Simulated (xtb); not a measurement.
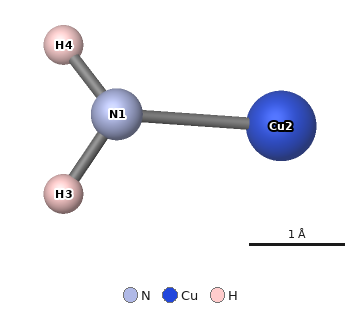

The structure as given in the input (ball-and-stick view, seen at a tilt; atoms are numbered from 1 in the order of the input). Sticks mark near contacts. Bond lengths as drawn: Cu–N 1.80 Å and H–N 1.01 Å.

**Run report: CuNH2, geometry relaxation (part 1 of 2)**

The run: geometry relaxation of CuNH2. Method and program: GFN2-xTB, ALPB solvent ch2cl2 (xtb 6.7.1 later snapshot).

The geometry was optimised with GFN2-xTB.

## The program's output
```
* xtb version 6.7.1
   ID    Z sym.   atoms
    1    7 N      1
    2   29 Cu     2
    3    1 H      3, 4

           -------------------------------------------------
          |                Calculation Setup                |
           -------------------------------------------------

          program call               : xtb start.xyz --alpb ch2cl2 --gfn 2 --opt -I xcontrol --parallel 1
          coordinate file            : start.xyz
          omp threads                :                     1

           -------------------------------------------------
          |                 G F N 2 - x T B                 |
           -------------------------------------------------

      * Hamiltonian:
        H0-scaling (s, p, d)           1.850000    2.230000    2.230000
        zeta-weighting                 0.500000
      * Dispersion:
        s8                             2.700000
        a1                             0.520000
        a2                             5.000000
        s9                             5.000000
      * Repulsion:
        kExp                           1.500000    1.000000
        rExp                           1.000000
      * Coulomb:
        alpha                          2.000000
        third order                    shell-resolved
        anisotropic                    true
        a3                             3.000000
        a5                             4.000000
        cn-shift                       1.200000
        cn-exp                         4.000000
        max-rad                        5.000000

      * Solvation model:               ALPB
        Solvent                        ch2cl2
        Parameter file                 internal GFN2-xTB/ALPB
        Dielectric constant                8.9300E+00
        Reference state                gsolv [1 M gas/solution]
        Free energy shift                  4.1487E-03 Eh       2.6033E+00 kcal/mol
        Temperature                        2.9815E+02 K
        Density                            1.3300E+00 kg/L
        Solvent mass                       8.4930E+01 g/mol
        Interaction kernel             P16
        Born radius scaling (c1)           1.5691E+00
        Born radii integrator          GBOBC
        Born offset                        0.0000E+00 a0       0.0000E+00 AA
        H-bond correction              false
        Ion screening                  false
        Surface tension                    1.0000E-05 Eh       1.5569E+01 dyn/cm
        Grid points                              2030 per atom

          ...................................................
          :                      SETUP                      :
          :.................................................:
          :  # basis functions                  16          :
          :  # atomic orbitals                  15          :
          :  # shells                            7          :
          :  # electrons                        18          :
          :  max. iterations                   250          :
          :  Hamiltonian                  GFN2-xTB          :
          :  restarted?                      false          :
          :  GBSA solvation                   true          :
          :  PC potential                    false          :
          :  electronic temp.          300.0000000     K    :
          :  accuracy                    1.0000000          :
          :  -> integral cutoff          0.2500000E+02      :
          :  -> integral neglect         0.1000000E-07      :
          :  -> SCF convergence          0.1000000E-05 Eh   :
          :  -> wf. convergence          0.1000000E-03 e    :
          :  Broyden damping             0.4000000          :
          :  net charge                          0          :
          :  unpaired electrons                  0          :
          ...................................................

 iter      E             dE          RMSdq      gap      omega  full diag
   1     -7.8113620 -0.781136E+01  0.530E+00    2.99       0.0  T
   2     -7.8162474 -0.488540E-02  0.316E+00    3.62       1.0  T
   3     -7.8165308 -0.283336E-03  0.849E-01    3.78       1.0  T
   4     -7.8166018 -0.709865E-04  0.442E-01    3.78       1.0  T
   5     -7.8166253 -0.234940E-04  0.482E-02    3.84       1.0  T
   6     -7.8166264 -0.113404E-05  0.214E-02    3.83       2.3  T
   7     -7.8166265 -0.953638E-07  0.722E-03    3.84       6.9  T
   8     -7.8166265 -0.718502E-08  0.358E-03    3.84      14.0  T
   9     -7.8166265 -0.493569E-08  0.559E-04    3.84      89.5  T
  10     -7.8166265 -0.775984E-10  0.131E-04    3.84     382.0  T

   *** convergence criteria satisfied after 10 iterations ***

         #    Occupation            Energy/Eh            Energy/eV
      -------------------------------------------------------------
         1        2.0000           -0.5533206             -15.0566
       ...           ...                  ...                  ...
         3        2.0000           -0.4291013             -11.6764
         4        2.0000           -0.3735248             -10.1641
         5        2.0000           -0.3709162             -10.0931
         6        2.0000           -0.3707419             -10.0884
         7        2.0000           -0.3651484              -9.9362
         8        2.0000           -0.3553344              -9.6691
         9        2.0000           -0.3214623              -8.7474 (HOMO)
        10                         -0.1805134              -4.9120 (LUMO)
        11                         -0.0542487              -1.4762
        12                         -0.0510395              -1.3889
        13                          0.1196426               3.2556
        14                          0.2585280               7.0349
        15                          0.4330306              11.7834
      -------------------------------------------------------------
                  HL-Gap            0.1409489 Eh            3.8354 eV
             Fermi-level           -0.2509879 Eh           -6.8297 eV

 SCC (total)                   0 d,  0 h,  0 min,  0.002 sec
 SCC setup                      ...        0 min,  0.000 sec ( 16.404%)
 Dispersion                     ...        0 min,  0.000 sec (  1.021%)
 classical contributions        ...        0 min,  0.000 sec (  0.269%)
 integral evaluation            ...        0 min,  0.000 sec ( 11.435%)
 iterations                     ...        0 min,  0.001 sec ( 54.411%)
 molecular gradient             ...        0 min,  0.000 sec ( 13.427%)
 printout                       ...        0 min,  0.000 sec (  2.476%)

         :::::::::::::::::::::::::::::::::::::::::::::::::::::
         ::                     SUMMARY                     ::
         :::::::::::::::::::::::::::::::::::::::::::::::::::::
         :: total energy              -7.773778435643 Eh    ::
         :: w/o Gsasa/hb/shift        -7.770735034781 Eh    ::
         :: gradient norm              0.004153533303 Eh/a0 ::
         :: HOMO-LUMO gap              3.835413971029 eV    ::
         ::.................................................::
         :: SCC energy                -7.816626496797 Eh    ::
         :: -> isotropic ES            0.034893151893 Eh    ::
         :: -> anisotropic ES          0.003876280953 Eh    ::
         :: -> anisotropic XC         -0.001699014292 Eh    ::
         :: -> dispersion             -0.001035104485 Eh    ::
         :: -> Gsolv                  -0.006472275140 Eh    ::
         ::    -> Gelec               -0.003428874277 Eh    ::
         ::    -> Gsasa               -0.007192098223 Eh    ::
         ::    -> Ghb                  0.000000000000 Eh    ::
         ::    -> Gshift               0.004148697361 Eh    ::
         :: repulsion energy           0.042848061154 Eh    ::
         :: add. restraining           0.000000000000 Eh    ::
         :: total charge              -0.000000000000 e     ::
         :::::::::::::::::::::::::::::::::::::::::::::::::::::

      -----------------------------------------------------------
     |                   =====================                   |
     |                        A N C O P T                        |
     |                   =====================                   |
     |               Approximate Normal Coordinate               |
     |                Rational Function Optimizer                |
      -----------------------------------------------------------

          ...................................................
          :                      SETUP                      :
          :.................................................:
          :   optimization level            normal          :
          :   max. optcycles                   200          :
          :   ANC micro-cycles                  20          :
          :   degrees of freedom                 6          :
          :.................................................:
          :   RF solver                   davidson          :
          :   write xtbopt.log                true          :
          :   linear?                        false          :
          :   energy convergence         0.5000000E-05 Eh   :
          :   grad. convergence          0.1000000E-02 Eh/α :
          :   maximum RF displ.          1.0000000          :
          :   Hlow (freq-cutoff)         0.1000000E-01      :
          :   Hmax (freq-cutoff)         5.0000000          :
          :   S6 in model hess.         20.0000000          :
          ...................................................

generating ANC from exact Hessian ...
Using Lindh-Hessian (1995)
 Shifting diagonal of input Hessian by    0.0000000000000000
 Lowest  eigenvalues of input Hessian
    0.000000    0.000000    0.000000    0.000000    0.000000    0.000000
    0.070704    0.101549    0.215908    0.550798    1.296093    1.330253
 Highest eigenvalues
    0.070704    0.101549    0.215908    0.550798    1.296093    1.330253

........................................................................
.............................. CYCLE    1 ..............................
........................................................................

 iter      E             dE          RMSdq      gap      omega  full diag
   1     -7.8166265 -0.781663E+01  0.623E-05    3.84       0.0  T
   2     -7.8166265 -0.707878E-12  0.433E-05    3.84    1155.8  T
   3     -7.8166265 -0.220268E-12  0.160E-05    3.84    3128.1  T
     SCC iter.                  ...        0 min,  0.000 sec
     gradient                   ...        0 min,  0.000 sec
 * total energy  :    -7.7737784 Eh     change       -0.6179057E-11 Eh
   gradient norm :     0.0041534 Eh/α   predicted     0.0000000E+00 (-100.00%)
   displ. norm   :     0.0228244 α      lambda       -0.6067628E-04
   maximum displ.:     0.0214677 α      in ANC's #1, #4, #3, ...

........................................................................
.............................. CYCLE    2 ..............................
........................................................................

 iter      E             dE          RMSdq      gap      omega  full diag
   1     -7.8162815 -0.781628E+01  0.721E-02    3.85       0.0  T
   2     -7.8162822 -0.772995E-06  0.403E-02    3.85       1.2  T
   3     -7.8162823 -0.911619E-07  0.105E-02    3.85       4.7  T
   4     -7.8162823 -0.128449E-07  0.498E-03    3.85      10.0  T
   5     -7.8162824 -0.243961E-08  0.817E-04    3.85      61.2  T
   6     -7.8162824 -0.690878E-10  0.137E-04    3.85     365.6  T
     SCC iter.                  ...        0 min,  0.000 sec
     gradient                   ...        0 min,  0.000 sec
 * total energy  :    -7.7738317 Eh     change       -0.5330514E-04 Eh
   gradient norm :     0.0035554 Eh/α   predicted    -0.3035504E-04 ( -43.05%)
   displ. norm   :     0.0742324 α      lambda       -0.1568155E-03
   maximum displ.:     0.0699578 α      in ANC's #1, #4, #3, ...

........................................................................
.............................. CYCLE    3 ..............................
........................................................................

 iter      E             dE          RMSdq      gap      omega  full diag
   1     -7.8146416 -0.781464E+01  0.244E-01    3.90       0.0  T
   2     -7.8146505 -0.890644E-05  0.138E-01    3.92       1.0  T
   3     -7.8146515 -0.101590E-05  0.405E-02    3.91       1.2  T
   4     -7.8146517 -0.171879E-06  0.196E-02    3.91       2.6  T
   5     -7.8146517 -0.390430E-07  0.319E-03    3.91      15.7  T
   6     -7.8146517 -0.102055E-08  0.796E-04    3.91      62.8  T
   7     -7.8146517 -0.961702E-10  0.432E-04    3.91     115.9  T
     SCC iter.                  ...        0 min,  0.000 sec
     gradient                   ...        0 min,  0.000 sec
 * total energy  :    -7.7738920 Eh     change       -0.6029277E-04 Eh
   gradient norm :     0.0041990 Eh/α   predicted    -0.7884003E-04 (  30.76%)
   displ. norm   :     0.0180659 α      lambda       -0.2498975E-04
   maximum displ.:     0.0170968 α      in ANC's #1, #4, #3, ...

........................................................................
.............................. CYCLE    4 ..............................
........................................................................

 iter      E             dE          RMSdq      gap      omega  full diag
   1     -7.8152570 -0.781526E+01  0.598E-02    3.89       0.0  T
   2     -7.8152578 -0.803715E-06  0.331E-02    3.89       1.5  T
   3     -7.8152578 -0.614627E-07  0.110E-02    3.89       4.5  T
   4     -7.8152579 -0.133969E-07  0.431E-03    3.89      11.6  T
   5     -7.8152579 -0.231317E-08  0.797E-04    3.89      62.7  T
   6     -7.8152579 -0.589067E-10  0.160E-04    3.89     313.4  T
     SCC iter.                  ...        0 min,  0.000 sec
     gradient                   ...        0 min,  0.000 sec
 * total energy  :    -7.7739059 Eh     change       -0.1385798E-04 Eh
   gradient norm :     0.0018367 Eh/α   predicted    -0.1249941E-04 (  -9.80%)
   displ. norm   :     0.0060851 α      lambda       -0.5548917E-05
   maximum displ.:     0.0035112 α      in ANC's #6, #3, #4, ...

........................................................................
.............................. CYCLE    5 ..............................
........................................................................
```

The xtb run behind this (4 atoms in its input) needed 0.03 s on one thread of Arm Neoverse V1. Command: `xtb start.xyz --alpb ch2cl2 --gfn 2 --opt -I xcontrol --parallel 1 > xtb.out`. The host was shared, so the time is rough.
